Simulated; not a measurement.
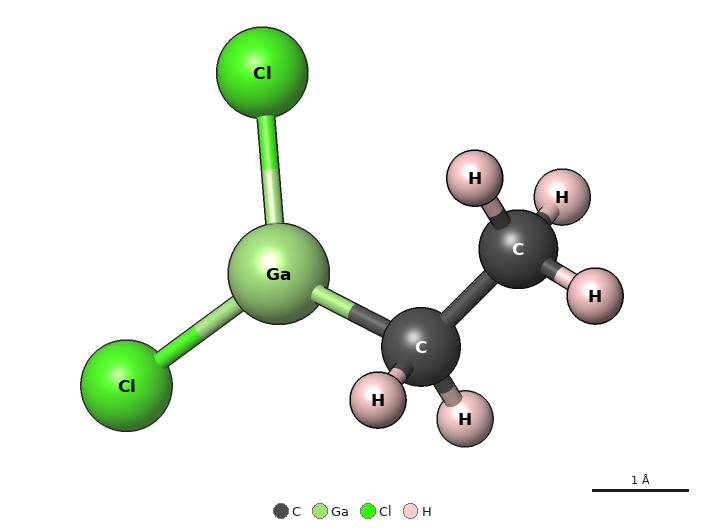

The picture shows the input geometry.

The calculation was set up as follows.

```yaml
crystal:
  periodic: [false, false, false]
  atoms:
    - {symbol: C, position_ang: [0.183495, -1.173576, 0.685324]}
    - {symbol: C, position_ang: [0.543264, 0.272243, 0.374176]}
    - {symbol: Ga, position_ang: [-0.568168, 1.103948, -1.004254]}
    - {symbol: Cl, position_ang: [-2.157024, 0.057562, -1.987891]}
    - {symbol: Cl, position_ang: [-0.314184, 3.123019, -1.665990]}
    - {symbol: H, position_ang: [-0.844862, -1.268560, 1.039924]}
    - {symbol: H, position_ang: [0.838933, -1.578991, 1.460981]}
    - {symbol: H, position_ang: [0.278460, -1.813640, -0.194199]}
    - {symbol: H, position_ang: [1.578491, 0.367929, 0.032127]}
    - {symbol: H, position_ang: [0.461585, 0.910076, 1.259802]}
basis:
  gaussian: {orbitals: "6-31G*"}
hamiltonian: {xc: {name: BLYP}}
md: {timestep: 1 fs, n_steps: 20, ensemble: nvt_nose_hoover, temperature: 1000, initial_velocities: maxwell_boltzmann, seed: 467}
```

Command:

```sh
dft run in.yaml --threads 4 --pin off --events-out ev --progress --plain --max-ram 10444MiB
```

Result (its end):

```
mean field -79573.53455792 eV, -2924.2734581245 hartree, gradient 3.0e-5 eV, S^2 0.000000; 1 other end points of the search recorded, 0 dependent functions left out
the calculation of the forces begins
reference -79573.53493008 eV, -2924.2734718013 hartree; 41, 41 occupied and 72, 72 virtual orbitals, 1400 factors
md step    20: t =    20.00 fs  T =   567.3 K  F+E_penalty+E_count = -79573.53455792 eV  E_kin = 0.586638 eV  conserved = -79572.95674150 eV  (31 SCF iters)
Total energy: -79573.53493008 eV, -2924.2734718013 hartree
Atom 0 at     0.161978    -1.177190     0.795883 Å, force    -0.005860     1.797616    -0.864224 eV/Å
Atom 1 at     0.547336     0.322455     0.389121 Å, force    -0.961859    -2.065777     1.593853 eV/Å
Atom 2 at    -0.540826     1.080071    -1.091588 Å, force    -0.004709     0.515361     0.352691 eV/Å
Atom 3 at    -2.240616    -0.034244    -1.956885 Å, force     0.214993     0.204105    -0.035131 eV/Å
Atom 4 at    -0.272443     3.247644    -1.581413 Å, force    -0.136386    -0.531717    -0.077189 eV/Å
Atom 5 at    -0.902464    -1.177923     0.941033 Å, force    -0.820778    -0.449825     0.628912 eV/Å
Atom 6 at     0.737663    -1.582649     1.626840 Å, force     0.079297     0.153688     0.431619 eV/Å
Atom 7 at     0.350029    -1.740289    -0.063703 Å, force     0.337500    -1.743336    -1.494152 eV/Å
Atom 8 at     1.599766     0.305106     0.209013 Å, force     1.104515     0.646352    -0.349389 eV/Å
Atom 9 at     0.316081     0.754693     1.365938 Å, force     0.193288     1.473532    -0.186992 eV/Å
Dipole moment:     0.374813    -0.377737     0.399814 e Å
```

Self-consistency was reached.

Cost: the calculation behind this (10 atoms in its input) needed 35 s (wall time) on 4 threads of Arm Neoverse V1. The host was shared, and the program was a development build.
